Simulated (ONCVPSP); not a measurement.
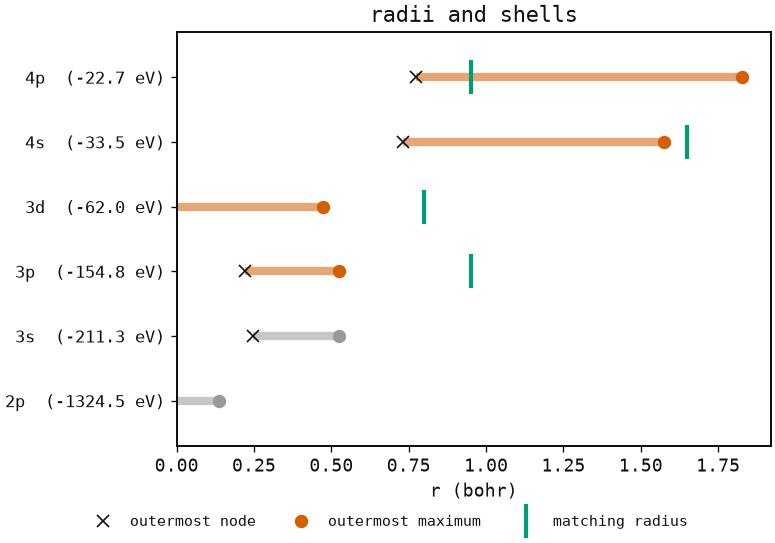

Outer shells of the all-electron reference atom: each bar runs from the outermost node (or the nucleus) to the outermost maximum of u(r); the tick is the radius chosen for the pseudo-wave. Shells without a tick have no pseudo-wave of their own. Levels, nodes and maxima are from ld1.x, scalar-relativistic.

- Radii against the shells: 3p: 0.95 bohr, outside the maximum; 3d: 0.80 bohr, outside the maximum; 4s: 1.65 bohr, outside the maximum; 4p: 0.95 bohr, between node and maximum.

# As: pseudopotential generation

System: arsenic (As, Z = 33), core [Ne] 3s2, reference valence 3p6 3d10 4s2 4p1 (an ion of charge +2), valence charge 21.
Method: ONCV potential, PBEsol, scalar-relativistic, made with ONCVPSP 4.0.1.

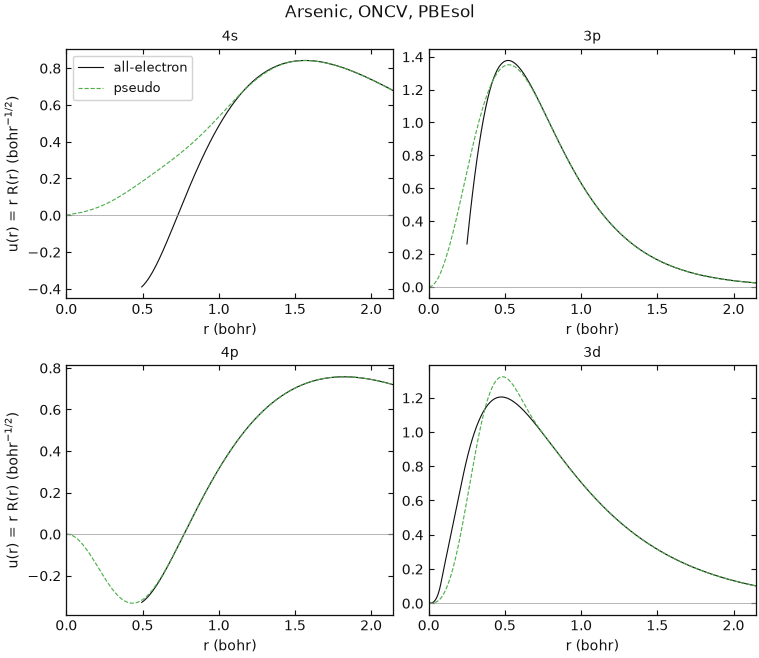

All-electron valence functions (solid) with their pseudo partners (dashed). The innermost oscillations of some all-electron curves aren't drawn. Reference configuration 3p6 3d10 4s2 4p1.

- Matching radii: 4s at 1.65 bohr; 3p at 0.95 bohr; 4p at 0.95 bohr; 3d at 0.80 bohr. The curves merge smoothly, so the plot gives these only roughly.
- Nodes of the pseudo-waves: 4s has no node; 3p has no node; 4p has a node at about 0.8 bohr; 3d has no node. A node in 4p is expected, since a lower shell of the same l is also in the valence and the two must stay orthogonal. The potential isn't sound: its ghost test gives GHOST(-) flagged for s at -36.0 eV; no localised positive-energy state flagged.

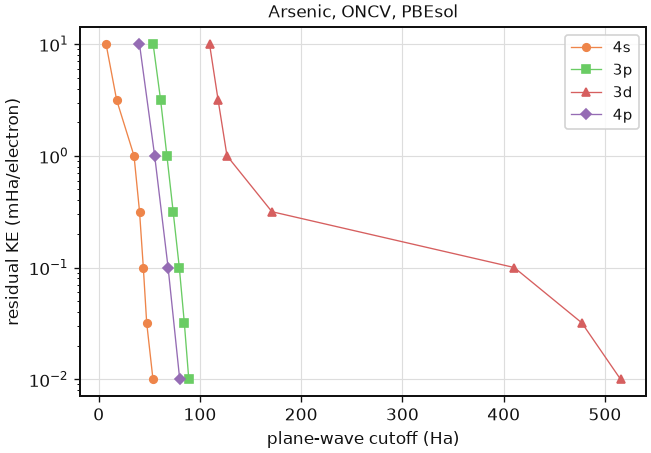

Residual kinetic energy of the pseudo-waves (the first of each channel, and further valence shells) beyond the plane-wave cutoff, as the generator prints it.

- Hardest wave at 1 mHa per electron: 3d, with rc = 0.80 bohr and qcut = 16.2 1/bohr. The optimisation minimises, but can't always remove, the kinetic energy above qcut²/2 = 131.2 Ha, and a larger rc would as a rule soften the wave at some cost in transferability.
- Cutoffs for 1 mHa per electron: 3d: 127 Ha; 3p: 67 Ha; 4p: 55 Ha; 4s: 35 Ha.
- Cutoffs for the occupied states: 127 Ha for 1 mHa and 410 Ha for 0.1 mHa per electron. The first is set by 3d.

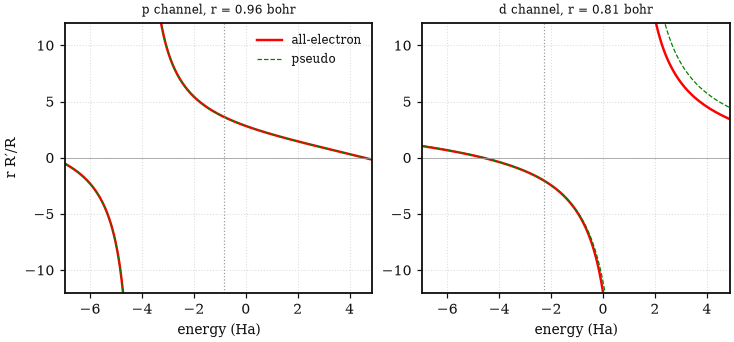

Logarithmic derivatives r R′/R at the test radius against energy, all-electron atom (solid) and pseudo-atom (dashed). Here R(r) is the radial function. The dotted line marks the reference energy of the channel. Not drawn: s: not judged, the stored energies step over a narrow level; f: not judged.

- Zeros of the logarithmic derivative: p: all-electron 4.6 Ha, pseudo 4.6 Ha; d: all-electron -4.6 Ha, pseudo -4.6 Ha.
- Poles, where the radial function vanishes at the test radius: p: all-electron at -4.1 Ha, pseudo at -4.1 Ha; d: all-electron at 0.9 Ha, pseudo at 1.1 Ha.

These pictures come from the run below.

Input file:
```
# ATOM AND REFERENCE CONFIGURATION
# atsym  z   nc   nv     iexc    psfile
  As 33.00    4    4  -116133      upf
#
#   n    l    f
    1    0    2.00
    2    0    2.00
    2    1    6.00
    3    0    2.00
    3    1    6.00
    3    2   10.00
    4    0    2.00
    4    1    1.00
#
# PSEUDOPOTENTIAL AND OPTIMIZATION
# lmax
    2
#
#   l,   rc,      ep,       ncon, nbas, qcut
    0    1.65    0.00    4    7    3.40
    1    0.95    0.00    4    8   14.30
    2    0.80    0.00    4    9   16.20
#
# LOCAL POTENTIAL
# lloc, lpopt,  rc(5),   dvloc0
    4    4    0.75    1.00
#
# VANDERBILT-KLEINMAN-BYLANDER PROJECTORs
# l, nproj, debl
    0    2    1.20
    1    2    1.60
    2    1    3.80
#
# MODEL CORE CHARGE
# icmod, fcfact, rcfact
    3    5.75    1.55
#
# LOG DERIVATIVE ANALYSIS
# epsh1, epsh2, depsh
   -7.00    5.00    0.04
#
# OUTPUT GRID
# rlmax, drl
    6.00    0.01
#
# TEST CONFIGURATIONS
# ncnf
    4
# nvcnf
#   n    l    f
    4
    3    1    6.00
    3    2   10.00
    4    0    2.00
    4    1    3.00
#
    4
    3    1    6.00
    3    2   10.00
    4    0    2.00
    4    1    2.00
#
    4
    3    1    6.00
    3    2   10.00
    4    0    2.00
    4    1    0.00
#
    4
    3    1    6.00
    3    2   10.00
    4    0    1.00
    4    1    4.00
#
```

Launched with:
```bash
oncvpsp.x < As.dat > As.out
```

The program's output (extracts):
```
ONCVPSP  (Optimized Norm-Conservinng Vanderbilt PSeudopotential)
scalar-relativistic version 4.0.1

#   n    l    f        energy (Ha)
    1    0    2.00    -4.3113500E+02
    2    0    2.00    -5.5382714E+01
    2    1    6.00    -4.8674727E+01
    3    0    2.00    -7.7647261E+00
    3    1    6.00    -5.6904401E+00
    3    2   10.00    -2.2768732E+00
    4    0    2.00    -1.2307702E+00
    4    1    1.00    -8.3408751E-01

Reference configufation results
  iterations    20
  all-electron total energy (Ha)   -2.25821072D+03

Begin loop to  construct optimized pseudo wave functions
and semi-local pseudopoentials for all angular momenta

WARNING wellstate: negative energy specified for n= 5 l=  0
WARNING scattering state with energy  0.25000000
WARNING will be used for the first projector

   Wellstate for l =  0  n =  6
     eigenvalue =   0.2500
     asymptotic potential =   0.7500
     half-point radius =  5.7001

Calculating optimized projector #   1

 for l=   0

    Fraction of norm inside rc  0.440395
    Optimizing pswf for qcut=   3.40 a_B^-1,  ecut=   5.77 Ha
    Residual kinetic energy error=  1.91D-02 Ha

    Energy error per electron        Cutoff
         Ha          eV             Ha
         0.01000     0.27211        7.28
         0.00100     0.02721       34.89
         0.00010     0.00272       44.08
         0.00001     0.00027       53.61

Calculating optimized projector #   2

 for l=   0

    Fraction of norm inside rc  0.064026
    Optimizing pswf for qcut=   3.40 a_B^-1,  ecut=   5.77 Ha
    Residual kinetic energy error=  1.14D-02 Ha

    Energy error per electron        Cutoff
         Ha          eV             Ha
         0.01000     0.27211        5.94
         0.00100     0.02721       15.97
         0.00010     0.00272       38.87
         0.00001     0.00027       64.01

Calculating optimized projector #   1

 for l=   1

    Fraction of norm inside rc  0.902853
    Optimizing pswf for qcut=  14.29 a_B^-1,  ecut= 102.11 Ha
    Residual kinetic energy error=  2.67D-07 Ha

    Energy error per electron        Cutoff
         Ha          eV             Ha
         0.01000     0.27211       53.76
         0.00100     0.02721       67.38
         0.00010     0.00272       79.63
         0.00001     0.00027       88.99

Calculating optimized projector #   2

 for l=   1

    Fraction of norm inside rc  0.040572
    Optimizing pswf for qcut=  14.29 a_B^-1,  ecut= 102.11 Ha
    Residual kinetic energy error=  5.38D-08 Ha

    Energy error per electron        Cutoff
         Ha          eV             Ha
         0.01000     0.27211       40.29
         0.00100     0.02721       55.29
         0.00010     0.00272       68.55
         0.00001     0.00027       80.03

Calculating optimized projector #   1

 for l=   2

    Fraction of norm inside rc  0.712568
    Optimizing pswf for qcut=  16.21 a_B^-1,  ecut= 131.43 Ha
    Residual kinetic energy error=  5.97D-04 Ha

    Energy error per electron        Cutoff
         Ha          eV             Ha
         0.01000     0.27211      109.50
         0.00100     0.02721      126.72
         0.00010     0.00272      410.43
         0.00001     0.00027      515.47

Construct Vanderbilt / Kleinmman-Bylander projectors

B matrix Hermiticity error, ll=   0
   1   2   -7.5611E-05

  Orthonormal projector coefficients  1.2494E+01  1.8991E+00

B matrix Hermiticity error, ll=   1
   1   2    8.4893E-04

  Orthonormal projector coefficients -2.9329E+00  8.5052E-01

Model core correction analysis
  based on d2Exc/dn_idn_j

d2excae - all-electron derivatives

   -4.324558D-02   -3.629086D-02   -4.264318D-03   -2.699523D-03
   -3.629101D-02   -3.602561D-02   -7.119468D-03   -4.476683D-03
   -4.264073D-03   -7.118678D-03   -4.167723D-02   -3.823399D-02
   -2.699435D-03   -4.476174D-03   -3.823012D-02   -4.079704D-02

d2excps - pseudofunction derivatives with no core correction

   -4.863702D-02   -4.445805D-02   -3.873320D-03   -3.059347D-03
   -4.445819D-02   -4.220192D-02   -6.957699D-03   -4.954160D-03
   -3.873071D-03   -6.956885D-03   -4.171927D-02   -3.813497D-02
   -3.059273D-03   -4.953661D-03   -3.813119D-02   -4.087035D-02

rms 2nd derivative error    3.550703E-03

rmatch, rhocmatch    0.2985  136.9602

Teter function model core charge with specified parameters

d2excps - pseudofunction derivatives with core correction

   -4.311019D-02   -3.996100D-02   -3.834722D-03   -2.575277D-03
   -3.996110D-02   -3.817692D-02   -6.924856D-03   -4.570809D-03
   -3.834472D-03   -6.924042D-03   -4.171920D-02   -3.813108D-02
   -2.575184D-03   -4.570300D-03   -3.812730D-02   -4.082876D-02

rms 2nd derivative error    1.416495E-03

Pseudoatom total energy -261.467638

Diagnostic tests using Vanderbilt-Kleinman-Bylander pseudopotentials
  1 or more projectors used as specified by nproj input data

   l    rcore       rmatch      e in        delta e   norm test  slope test

   0   1.6517362   1.7018865  -1.2307702   0.0000042   1.0002909   1.0003860
   0   1.6517362   1.7018865   0.2500000   0.0000038   1.0001538   1.0001538

   1   0.9526348   0.9815589  -5.6904401   0.0000712   1.0002902   1.0003247
   1   0.9526348   0.9815589  -0.8340875   0.0000397   1.0001511   1.0001076

   2   0.8009124   0.8252298  -2.2768732  -0.0000275   0.9999974   1.0000370

 Testing for bound ghosts
   n   l    E NL Schr. Eq   E Basis Diag.   E Cutoff

       0                       -1.324469     68.50  WARNING - GHOST(-)
   1   0       -1.230766       -1.229314     68.50

   2   1       -5.690369       -5.690345    334.75
   3   1       -0.834048       -0.518565    334.75

   3   2       -2.276901       -2.269297    537.03

 Testing for highly-localized positive-energy ghosts
       l    <radius>/rc     E Basis Diag.   E Cutoff

Test configuration 0

   n   l     f        eae           eps        diff
   1   0  2.0000 -431.13499770
   2   0  2.0000  -55.38271398
   2   1  6.0000  -48.67472718
   3   0  2.0000   -7.76472608
   3   1  6.0000   -5.69044012   -5.69036897    7.12D-05
   3   2 10.0000   -2.27687320   -2.27690068   -2.75D-05
   4   0  2.0000   -1.23077025   -1.23076607    4.18D-06
   4   1  1.0000   -0.83408751   -0.83404786    3.97D-05

    Total energies and differences
      AE_ref= -2.25821072D+03  AE_tst= -2.25821072D+03  dif=  0.00D+00
      PS_ref= -2.61467638D+02  PS_tst= -2.61467638D+02  dif= -6.25D-13
      PSP excitation error=  6.25D-13

Test configuration 1

psatom: WARNING lschvkbb convergence error n,l,iter=   1   0  15
ea(ii),et,emin,emax -1.060054E+00 -1.110316E+00 -1.110316E+00 -1.110316E+00
run_config: WARNING for fully non-local PS atom, stg. 1
 WARNING no output for configuration 2

Test configuration 2

psatom: WARNING lschvkbb convergence error n,l,iter=   1   0  35
ea(ii),et,emin,emax -9.944722E-01 -1.045151E+00 -1.045151E+00 -1.045151E+00
run_config: WARNING for fully non-local PS atom, stg. 1
 WARNING no output for configuration 3

Test configuration 3

   n   l     f        eae           eps        diff
   1   0  2.0000 -431.62955638
   2   0  2.0000  -55.86714637
   2   1  6.0000  -49.16040720
   3   0  2.0000   -8.24496908
   3   1  6.0000   -6.17039399   -6.17088264   -4.89D-04
   3   2 10.0000   -2.75414620   -2.75482403   -6.78D-04
   4   0  2.0000   -1.63395919   -1.63381211    1.47D-04

    Total energies and differences
      AE_ref= -2.25821072D+03  AE_tst= -2.25719190D+03  dif=  1.02D+00
      PS_ref= -2.61467638D+02  PS_tst= -2.60448693D+02  dif=  1.02D+00
      PSP excitation error= -1.24D-04

Test configuration 4

psatom: WARNING lschvkbb convergence error n,l,iter=   1   0  22
ea(ii),et,emin,emax -9.691206E-01 -9.987683E-01 -9.987683E-01 -9.987683E-01
run_config: WARNING for fully non-local PS atom, stg. 1
 WARNING no output for configuration 5
```

Summary:

- outcome: generated, with a ghost state
- cutoffs needed: 127 Ha and 410 Ha (the cutoffs at which the residual kinetic energy of the hardest occupied pseudo-wave falls to 1 and 0.1 mHa per electron)
- ghost test: GHOST(-) flagged for s at -36.0 eV; no localised positive-energy state flagged
- configuration tests: 3 of 4 tests not solved
- rms error of d²Exc/dni dnj: 3.55 mHa without and 1.42 mHa with the model core
- largest excitation error among the tests solved: -3.4 meV (all-electron minus pseudo) for 3p6 3d10 4s2 4p0
- range over which the phases arctan(r R′/R) at the test radius agree within 0.05 rad (a looser test near the poles than one of phase shifts): p: over the whole range computed; d: up to about 4.3 Ha; s: not judged, the stored energies step over a narrow level; f: not judged, local potential alone
- hardware: 1 CPU thread, shared host
- wall time: 2.8 s

Remarks:

The potential has a bound ghost state, so it can't be used as it stands. Warnings of the program, in the generation or the tests: wellstate: negative energy specified for n= 5 l= 0.
